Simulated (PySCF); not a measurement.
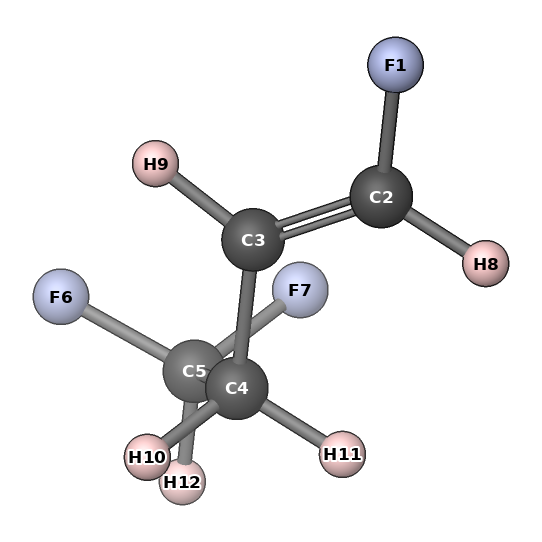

C5 lies behind C4. The molecule seen a little off the C4–C5 bond, C4 in front. Depth is shown by fading: the farther an atom, the more it takes the colour of the background. The computed structure is the end point of a PBE0-D3(BJ)/def2-SVP optimisation. No frequency run is at hand to confirm it as a minimum.

What is the torsion angle C3–C4–C5–F6? The sign is positive where the front bond must turn clockwise to cover the back bond.

−60°, synclinal (gauche). The bonds about C4–C5 are staggered.

Time and hardware: the PBE0-D3(BJ)/def2-SVP geometry optimisation behind this (12 atoms in its input) took 35 s on one thread of Arm Neoverse V2, with a peak memory of 0.51 GiB. The host was shared, so the time is rough.
